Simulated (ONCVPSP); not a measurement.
# An ONCV potential for Pt, from input to tests

Do these settings give a usable potential? It is generated, then checked for transferability, scattering, ghosts and hardness.

The numbers are computed with ONCVPSP 4.0.1 (PBE, scalar-relativistic, spin-unpolarised reference atom).

## Step 1: The atom and the settings

The settings as typed:

```
element                 : platinum (Pt, Z = 78)
type                    : optimised norm-conserving Vanderbilt (ONCV)
frozen core             : [Kr] 4d10
valence charge          : 32
reference configuration : 4f14 5s2 5p6 5d9 6s1
partial waves           : 5s+6s: rc 1.80 bohr, ncon 4, nbas 7, qcut 8 1/bohr, 2 projectors; 5p: rc 1.50 bohr, ncon 4, nbas 8, qcut 11.3 1/bohr, 3 projectors, debl 0.8 Ha; 5d: rc 2.20 bohr, ncon 4, nbas 8, qcut 8.6 1/bohr, 2 projectors, debl 3.4 Ha; 4f: rc 0.55 bohr, ncon 4, nbas 9, qcut 35.8 1/bohr, 2 projectors, debl 1.5 Ha
local potential         : polynomial inside 0.55 bohr (lpopt 5, dvloc0 -1 Ha)
core correction         : polynomial model core, fcfact 0.5
```

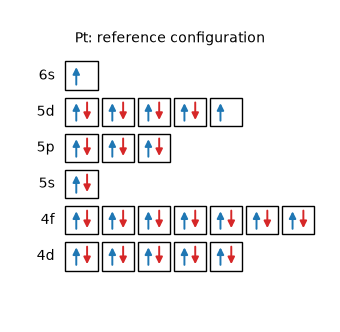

The outer shells as boxes. The arrows follow Hund's rule for the drawing; the calculation itself is spin-unpolarised.

The nodes and maxima of the atom's own shells, from an earlier all-electron run, set the scale for the radii.

All-electron outer shells of the reference configuration (PBE, scalar-relativistic, ld1.x):

```csv
shell,level (eV),outermost node (bohr),outermost maximum (bohr)
4d,-306.83,0.20,0.42
5s,-101.82,0.49,0.87
4f,-70.08,–,0.38
5p,-56.02,0.53,0.98
5d,-6.14,0.57,1.26
6s,-5.66,1.14,2.38
6p,-0.84,1.36,3.69
```

## Step 2: Generation

The input, Pt.dat:

```
# ATOM AND REFERENCE CONFIGURATION
# atsym  z   nc   nv     iexc    psfile
  Pt 78.00    9    5        4      upf
#
#   n    l    f
    1    0    2.00
    2    0    2.00
    2    1    6.00
    3    0    2.00
    3    1    6.00
    3    2   10.00
    4    0    2.00
    4    1    6.00
    4    2   10.00
    4    3   14.00
    5    0    2.00
    5    1    6.00
    5    2    9.00
    6    0    1.00
#
# PSEUDOPOTENTIAL AND OPTIMIZATION
# lmax
    3
#
#   l,   rc,      ep,       ncon, nbas, qcut
    0    1.80    0.00    4    7    8.00
    1    1.50    0.00    4    8   11.30
    2    2.20    0.00    4    8    8.60
    3    0.55    0.00    4    9   35.80
#
# LOCAL POTENTIAL
# lloc, lpopt,  rc(5),   dvloc0
    4    5    0.55   -1.00
#
# VANDERBILT-KLEINMAN-BYLANDER PROJECTORs
# l, nproj, debl
    0    2    1.70
    1    3    0.80
    2    2    3.40
    3    2    1.50
#
# MODEL CORE CHARGE
# icmod, fcfact, rcfact
    1    0.50    0.00
#
# LOG DERIVATIVE ANALYSIS
# epsh1, epsh2, depsh
   -5.00    5.00    0.04
#
# OUTPUT GRID
# rlmax, drl
    6.00    0.01
#
# TEST CONFIGURATIONS
# ncnf
    4
# nvcnf
#   n    l    f
    5
    4    3   14.00
    5    0    2.00
    5    1    6.00
    5    2    9.00
    6    0    0.00
#
    5
    4    3   14.00
    5    0    2.00
    5    1    6.00
    5    2    8.00
    6    0    0.00
#
    5
    4    3   14.00
    5    0    2.00
    5    1    6.00
    5    2    7.00
    6    0    0.00
#
    5
    4    3   14.00
    5    0    2.00
    5    1    6.00
    5    2    8.00
    6    0    2.00
#
```

Run with:

```console
$ oncvpsp.x < Pt.dat > Pt.out
```

The output, Pt.out (without the consistency checks and plot data):

```text
ONCVPSP  (Optimized Norm-Conservinng Vanderbilt PSeudopotential)
scalar-relativistic version 4.0.1

#   n    l    f        energy (Ha)
    1    0    2.00    -2.8825898E+03
    2    0    2.00    -5.0638549E+02
    2    1    6.00    -4.3878888E+02
    3    0    2.00    -1.1894639E+02
    3    1    6.00    -9.9265241E+01
    3    2   10.00    -7.7944108E+01
    4    0    2.00    -2.5560096E+01
    4    1    6.00    -1.9107263E+01
    4    2   10.00    -1.1275922E+01
    4    3   14.00    -2.5752918E+00
    5    0    2.00    -3.7417935E+00
    5    1    6.00    -2.0586542E+00
    5    2    9.00    -2.2568882E-01
    6    0    1.00    -2.0797764E-01

Reference configufation results
  iterations    29
  all-electron total energy (Ha)   -1.84135155D+04

Begin loop to  construct optimized pseudo wave functions
and semi-local pseudopoentials for all angular momenta

Calculating optimized projector #   1

 for l=   0

    Fraction of norm inside rc  0.987547
    Optimizing pswf for qcut=   7.99 a_B^-1,  ecut=  31.91 Ha
    Residual kinetic energy error=  1.60D-07 Ha

    Energy error per electron        Cutoff
         Ha          eV             Ha
         0.01000     0.27211       12.88
         0.00100     0.02721       18.90
         0.00010     0.00272       23.01
         0.00001     0.00027       26.31

Calculating optimized projector #   2

 for l=   0

    Fraction of norm inside rc  0.121202
    Optimizing pswf for qcut=   7.99 a_B^-1,  ecut=  31.91 Ha
    Residual kinetic energy error=  4.78D-07 Ha

    Energy error per electron        Cutoff
         Ha          eV             Ha
         0.01000     0.27211       10.32
         0.00100     0.02721       18.96
         0.00010     0.00272       24.01
         0.00001     0.00027       27.76

WARNING wellstate: negative energy specified for n= 6 l=  1
WARNING scattering state with energy  0.25000000
WARNING will be used for the first projector

   Wellstate for l =  1  n =  6
     eigenvalue =   0.2500
     asymptotic potential =   0.7500
     half-point radius =  3.6075

   Wellstate for l =  1  n =  7
     eigenvalue =   1.0500
     asymptotic potential =   1.5500
     half-point radius =  4.4647

Calculating optimized projector #   1

 for l=   1

    Fraction of norm inside rc  0.857933
    Optimizing pswf for qcut=  11.29 a_B^-1,  ecut=  63.72 Ha
    Residual kinetic energy error=  3.29D-08 Ha

    Energy error per electron        Cutoff
         Ha          eV             Ha
         0.01000     0.27211       27.68
         0.00100     0.02721       36.83
         0.00010     0.00272       44.01
         0.00001     0.00027       50.01

Calculating optimized projector #   2

 for l=   1

    Fraction of norm inside rc  0.060956
    Optimizing pswf for qcut=  11.29 a_B^-1,  ecut=  63.72 Ha
    Residual kinetic energy error=  5.68D-09 Ha

    Energy error per electron        Cutoff
         Ha          eV             Ha
         0.01000     0.27211       19.73
         0.00100     0.02721       32.73
         0.00010     0.00272       41.46
         0.00001     0.00027       48.39

Calculating optimized projector #   3

 for l=   1

    Fraction of norm inside rc  0.044315
    Optimizing pswf for qcut=  11.29 a_B^-1,  ecut=  63.72 Ha
    Residual kinetic energy error=  5.85D-09 Ha

    Energy error per electron        Cutoff
         Ha          eV             Ha
         0.01000     0.27211       19.01
         0.00100     0.02721       32.75
         0.00010     0.00272       41.67
         0.00001     0.00027       48.77

   Wellstate for l =  2  n =  8
     eigenvalue =   3.1743
     asymptotic potential =   3.6743
     half-point radius =  4.2947

Calculating optimized projector #   1

 for l=   2

    Fraction of norm inside rc  0.793829
    Optimizing pswf for qcut=   8.59 a_B^-1,  ecut=  36.90 Ha
    Residual kinetic energy error=  2.85D-09 Ha

    Energy error per electron        Cutoff
         Ha          eV             Ha
         0.01000     0.27211       15.07
         0.00100     0.02721       19.63
         0.00010     0.00272       23.67
         0.00001     0.00027       27.11

Calculating optimized projector #   2

 for l=   2

    Fraction of norm inside rc  0.154948
    Optimizing pswf for qcut=   8.59 a_B^-1,  ecut=  36.90 Ha
    Residual kinetic energy error=  2.39D-09 Ha

    Energy error per electron        Cutoff
         Ha          eV             Ha
         0.01000     0.27211       15.68
         0.00100     0.02721       20.37
         0.00010     0.00272       24.79
         0.00001     0.00027       28.32

WARNING wellstate: negative energy specified for n= 5 l=  3
WARNING scattering state with energy  0.25000000
WARNING will be used for the first projector

   Wellstate for l =  3  n =  5
     eigenvalue =   0.2500
     asymptotic potential =   0.7500
     half-point radius = 12.4760

Calculating optimized projector #   1

 for l=   3

    Fraction of norm inside rc  0.635769
    Optimizing pswf for qcut=  35.79 a_B^-1,  ecut= 640.41 Ha
    Residual kinetic energy error=  1.23D-07 Ha

    Energy error per electron        Cutoff
         Ha          eV             Ha
         0.01000     0.27211      417.43
         0.00100     0.02721      482.43
         0.00010     0.00272      532.52
         0.00001     0.00027      575.09

Calculating optimized projector #   2

 for l=   3

    Fraction of norm inside rc  0.000056
    Optimizing pswf for qcut=  35.79 a_B^-1,  ecut= 640.41 Ha
    Residual kinetic energy error=  1.79D-11 Ha

    Energy error per electron        Cutoff
         Ha          eV             Ha
         0.01000     0.27211        0.96
         0.00100     0.02721      125.63
         0.00010     0.00272      250.90
         0.00001     0.00027      349.01

Construct Vanderbilt / Kleinmman-Bylander projectors

B matrix Hermiticity error, ll=   0
   1   2    5.7535E-04

  Orthonormal projector coefficients  4.3048E+01  2.3608E+00

B matrix Hermiticity error, ll=   1
   1   2    3.6717E-04
   1   3   -4.3031E-04
   2   3    4.2373E-05

  Orthonormal projector coefficients  3.6976E+01  4.1271E+00  5.3823E-01

B matrix Hermiticity error, ll=   2
   1   2    2.9459E-04

  Orthonormal projector coefficients  1.8746E+01  1.2031E+00

B matrix Hermiticity error, ll=   3
   1   2    4.2909E-05

  Orthonormal projector coefficients -7.5725E+01 -1.6701E+01

Model core correction analysis
  based on d2Exc/dn_idn_j

d2excae - all-electron derivatives

   -2.952118D-02   -1.118346D-02   -7.575951D-03   -2.795344D-03
   -7.780311D-04
   -1.118335D-02   -2.978633D-02   -2.551476D-02   -1.200163D-02
   -1.437653D-03
   -7.576005D-03   -2.551683D-02   -2.491728D-02   -1.490105D-02
   -1.828103D-03
   -2.797432D-03   -1.203813D-02   -1.501513D-02   -1.478831D-02
   -4.063178D-03
   -7.824327D-04   -1.513650D-03   -2.108102D-03   -4.826473D-03
   -3.487000D-03

d2excps - pseudofunction derivatives with no core correction

   -5.682754D-02   -2.219265D-02   -9.627980D-03   -3.026009D-03
   -1.537291D-03
   -2.219278D-02   -2.634552D-02   -2.366278D-02   -1.143008D-02
   -1.377304D-03
   -9.628061D-03   -2.366471D-02   -2.610542D-02   -1.551338D-02
   -1.743042D-03
   -3.028106D-03   -1.146653D-02   -1.562746D-02   -1.498271D-02
   -4.070803D-03
   -1.541709D-03   -1.453285D-03   -2.022966D-03   -4.834127D-03
   -3.478371D-03

rms 2nd derivative error    6.385302E-03

Polynomial model core charge

d2excps - pseudofunction derivatives with core correction

   -3.355866D-02   -1.494317D-02   -7.733337D-03   -2.611953D-03
   -9.692744D-04
   -1.494313D-02   -2.241844D-02   -2.168409D-02   -1.093642D-02
   -1.101930D-03
   -7.733395D-03   -2.168600D-02   -2.485850D-02   -1.519695D-02
   -1.618575D-03
   -2.614039D-03   -1.097284D-02   -1.531100D-02   -1.491551D-02
   -4.040423D-03
   -9.736727D-04   -1.177881D-03   -1.898491D-03   -4.803728D-03
   -3.457805D-03

rms 2nd derivative error    2.290652E-03

Pseudoatom total energy -535.718204

Diagnostic tests using Vanderbilt-Kleinman-Bylander pseudopotentials
  1 or more projectors used as specified by nproj input data

   l    rcore       rmatch      e in        delta e   norm test  slope test

   0   1.8090016   1.8639268  -3.7417935   0.0000036   1.0002851   1.0002561
   0   1.8090016   1.8639268  -0.2079776   0.0000018   1.0000326   1.0000244

   1   1.5028013   1.5484296  -2.0586542  -0.0000014   1.0002090   1.0002236
   1   1.5028013   1.5484296   0.2500000   0.0000348   1.0004648   1.0004648
   1   1.5028013   1.5484296   1.0500000   0.0000592   1.0004819   1.0004819

   2   2.2038007   2.2707129  -0.2256888  -0.0000016   1.0000565   1.0000618
   2   2.2038007   2.2707129   3.1743112   0.0000313   1.0002615   1.0002615

   3   0.5500989   0.5668011  -2.5752918   0.0004791   1.0008229   1.0004957
   3   0.5500989   0.5668011   0.2500000  -0.0005069   1.0014425   1.0014425

 Testing for bound ghosts
   n   l    E NL Schr. Eq   E Basis Diag.   E Cutoff

       0                      -35.763841     58.62  WARNING - GHOST(-)
   1   0       -3.741790       -3.741714     58.62
   2   0       -0.207976       -0.183492     58.62

       1                      -10.554198    175.46  WARNING - GHOST(-)
   2   1       -2.058656       -2.058640    175.46

   3   2       -0.225690       -0.225225     71.05

   4   3       -2.574813       -2.552798   1629.76

 Testing for highly-localized positive-energy ghosts
       l    <radius>/rc     E Basis Diag.   E Cutoff

       0        0.972459        6.375762     58.62  WARNING - GHOST(+)

       2        0.192838        4.872296     71.05  WARNING - GHOST(+)

Test configuration 0

   n   l     f        eae           eps        diff
   1   0  2.0000-2882.58977367
   2   0  2.0000 -506.38549181
   2   1  6.0000 -438.78887724
   3   0  2.0000 -118.94638657
   3   1  6.0000  -99.26524108
   3   2 10.0000  -77.94410828
   4   0  2.0000  -25.56009571
   4   1  6.0000  -19.10726267
   4   2 10.0000  -11.27592159
   4   3 14.0000   -2.57529182   -2.57481269    4.79D-04
   5   0  2.0000   -3.74179352   -3.74178990    3.62D-06
   5   1  6.0000   -2.05865417   -2.05865553   -1.36D-06
   5   2  9.0000   -0.22568882   -0.22569037   -1.55D-06
   6   0  1.0000   -0.20797764   -0.20797588    1.77D-06

    Total energies and differences
      AE_ref= -1.84135155D+04  AE_tst= -1.84135155D+04  dif=  0.00D+00
      PS_ref= -5.35718204D+02  PS_tst= -5.35718204D+02  dif= -1.36D-12
      PSP excitation error=  1.36D-12

Test configuration 1

   n   l     f        eae           eps        diff
   1   0  2.0000-2882.89240984
   2   0  2.0000 -506.68531004
   2   1  6.0000 -439.08875233
   3   0  2.0000 -119.24688898
   3   1  6.0000  -99.56574982
   3   2 10.0000  -78.24436605
   4   0  2.0000  -25.86106209
   4   1  6.0000  -19.40820667
   4   2 10.0000  -11.57675623
   4   3 14.0000   -2.87621042   -2.88067685   -4.47D-03
   5   0  2.0000   -4.04436786   -4.04575672   -1.39D-03
   5   1  6.0000   -2.36315234   -2.36336808   -2.16D-04
   5   2  9.0000   -0.52566799   -0.52562925    3.87D-05

    Total energies and differences
      AE_ref= -1.84135155D+04  AE_tst= -1.84131776D+04  dif=  3.38D-01
      PS_ref= -5.35718204D+02  PS_tst= -5.35380105D+02  dif=  3.38D-01
      PSP excitation error= -2.15D-04

Test configuration 2

   n   l     f        eae           eps        diff
   1   0  2.0000-2883.36447650
   2   0  2.0000 -507.15873813
   2   1  6.0000 -439.56215014
   3   0  2.0000 -119.71931376
   3   1  6.0000 -100.03816843
   3   2 10.0000  -78.71701409
   4   0  2.0000  -26.33295258
   4   1  6.0000  -19.88008133
   4   2 10.0000  -12.04865177
   4   3 14.0000   -3.34775115   -3.35032984   -2.58D-03
   5   0  2.0000   -4.51160619   -4.51257112   -9.65D-04
   5   1  6.0000   -2.82397749   -2.82407988   -1.02D-04
   5   2  8.0000   -0.95099938   -0.95095593    4.34D-05

    Total energies and differences
      AE_ref= -1.84135155D+04  AE_tst= -1.84124439D+04  dif=  1.07D+00
      PS_ref= -5.35718204D+02  PS_tst= -5.34646320D+02  dif=  1.07D+00
      PSP excitation error= -2.61D-04

Test configuration 3

   n   l     f        eae           eps        diff
   1   0  2.0000-2883.90083496
   2   0  2.0000 -507.69692379
   2   1  6.0000 -440.10034570
   3   0  2.0000 -120.25504433
   3   1  6.0000 -100.57389057
   3   2 10.0000  -79.25320425
   4   0  2.0000  -26.86717748
   4   1  6.0000  -20.41421329
   4   2 10.0000  -12.58272502
   4   3 14.0000   -3.88099001   -3.88026616    7.24D-04
   5   0  2.0000   -5.03602414   -5.03669230   -6.68D-04
   5   1  6.0000   -3.33861310   -3.33860234    1.08D-05
   5   2  7.0000   -1.42458938   -1.42455824    3.11D-05

    Total energies and differences
      AE_ref= -1.84135155D+04  AE_tst= -1.84112599D+04  dif=  2.26D+00
      PS_ref= -5.35718204D+02  PS_tst= -5.33462164D+02  dif=  2.26D+00
      PSP excitation error= -4.65D-04

Test configuration 4

   n   l     f        eae           eps        diff
   1   0  2.0000-2882.69186374
   2   0  2.0000 -506.49189734
   2   1  6.0000 -438.89517576
   3   0  2.0000 -119.05169226
   3   1  6.0000  -99.37053519
   3   2 10.0000  -78.04980135
   4   0  2.0000  -25.66477311
   4   1  6.0000  -19.21198244
   4   2 10.0000  -11.38081684
   4   3 14.0000   -2.67996835   -2.67269905    7.27D-03
   5   0  2.0000   -3.84261243   -3.84072800    1.88D-03
   5   1  6.0000   -2.15330503   -2.15312370    1.81D-04
   5   2  8.0000   -0.29566332   -0.29585824   -1.95D-04
   6   0  2.0000   -0.23894973   -0.23878115    1.69D-04

    Total energies and differences
      AE_ref= -1.84135155D+04  AE_tst= -1.84134786D+04  dif=  3.69D-02
      PS_ref= -5.35718204D+02  PS_tst= -5.35681253D+02  dif=  3.70D-02
      PSP excitation error= -3.18D-05
```

Run time: 8 s. Hardware: 1 thread, shared host.

The projector energies used in the p channel were -2.059, 0.250, 1.050 Ha; the program set a typed value aside. The projector energies used in the f channel were -2.575, 0.250 Ha; the program set a typed value aside.

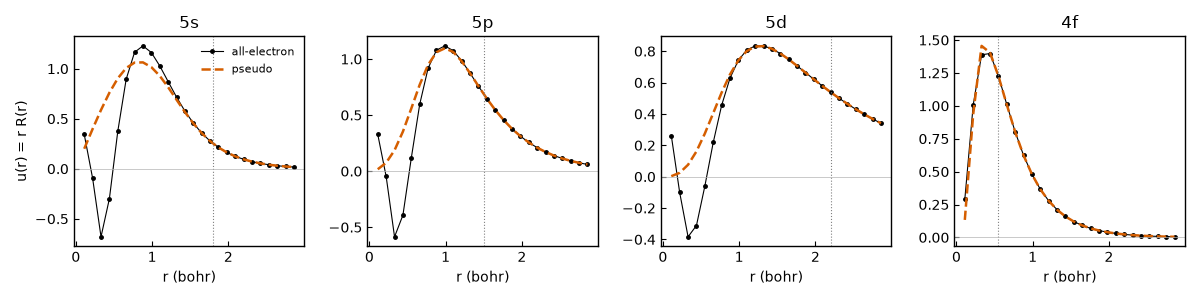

All-electron and pseudo partial waves (5s, 5p, 5d, 4f), with the matching radii dotted. The curves join 26 sampled radii, too few to resolve the innermost nodes.

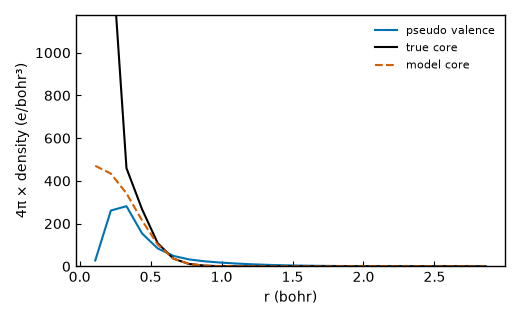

Valence density, true core and model core. The true core is left out near the nucleus, where the program caps it.

## Step 3: The configuration tests of the same run

Energies count from the reference configuration 4f14 5s2 5p6 5d9 6s1; the error is all-electron less pseudo.

| valence configuration | charge | ΔE all-electron (eV) | error AE − PS (meV) |
| --- | --- | --- | --- |
| 4f14 5s2 5p6 5d9 6s0 | +1 | 9.194 | -5.9 |
| 4f14 5s2 5p6 5d8 6s0 | +2 | 29.160 | -7.1 |
| 4f14 5s2 5p6 5d7 6s0 | +3 | 61.377 | -13 |
| 4f14 5s2 5p6 5d8 6s2 | 0 | 1.005 | -0.9 |

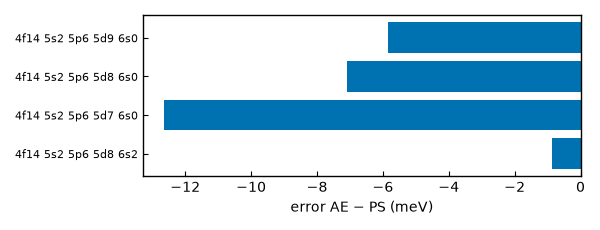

Error of the potential in each test configuration.

## Step 4: Does it scatter like the atom?

Taken from the files of the generation run. The phase is arctan(r·R′/R) of the radial function R, unwrapped, with energies in Ha. A pole is an energy at which the radial function vanishes at the test radius. The pseudo phase is shifted by a multiple of π to meet the all-electron one at the reference energy. Levels narrower than the energy grid can be missing from the poles. The last column is the largest difference on the grid between −0.5 and +0.5 Ha.

```tsv
channel	radius (bohr)	reference (Ha)	poles AE	poles PS	window around the reference with phases within 0.05 rad (Ha)	largest difference near zero (rad)
s	1.83	-0.21	-3.61, 4.20	-3.61, 3.96	below 4.9	0.000
p	1.52	-2.06	-0.97	-0.97	the whole range	0.000
d	2.23	-0.23	0.18, 4.80	0.18, 4.72, 4.96	below 4.8	0.000
f	0.56	-2.58	none	none	the whole range	0.000
```

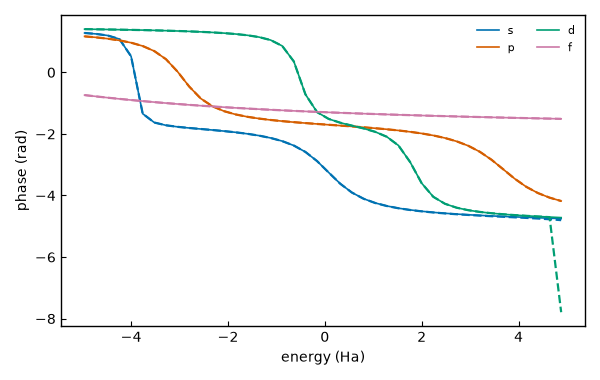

All-electron (solid) and pseudo (dashed) phases against energy.

## Step 5: Plane-wave cutoff and ghosts

Read off the output, the cutoffs (Ha) at which the residual kinetic energy of the hardest occupied pseudo-wave falls to 1 and 0.1 mHa per electron: 482 Ha and 533 Ha.

The program's own ghost test: GHOST(-) flagged for s at -973.2 eV, p at -287.2 eV; GHOST(+) flagged for s at 173.5 eV, d at 132.6 eV.

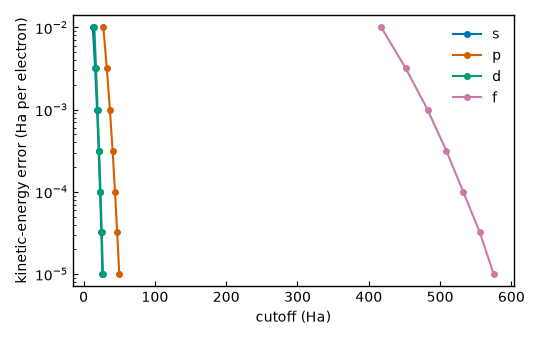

Convergence profile of the first projector's wave in each channel.

## Step 6: Outcome

| quantity | value |
| --- | --- |
| cutoffs for 1 and 0.1 mHa per electron, occupied waves | 482 Ha and 533 Ha |
| bound ghosts | s at -973.18 eV, p at -287.19 eV |
| GHOST(+) flags | s at 173 eV, d at 133 eV |
| largest miss of a reference level | 13 meV (4f) |
| largest test error (AE − PS) | -13 meV, for 4f14 5s2 5p6 5d7 6s0 |
| largest phase difference near zero energy, channels read | 0.000 rad |
| rms error of d²Exc/dn², without and with the model core | 6.39 and 2.29 mHa |
| projector energies reset by the program | p: -2.059, 0.250, 1.050 Ha; f: -2.575, 0.250 Ha |

What this shows: It has a bound ghost (s, p), a state that the atom doesn't have, and that rules the file out. The worst unpolarised test, 4f14 5s2 5p6 5d7 6s0, is off by 13 meV on 61.4 eV; by total energies transferability rates as good. Atomic tests can pass in spite of a ghost, since they solve only for the levels asked. By its cutoff, 482 Ha for the looser tolerance, it is very hard. At the looser tolerance the 4f wave is the slowest; 5p needs 37 Ha. Near zero energy the phases of the channels with partial waves agree within 0.001 rad. The program also flags highly localised states, GHOST(+) (s, d). All of this concerns the isolated atom, not yet a solid.
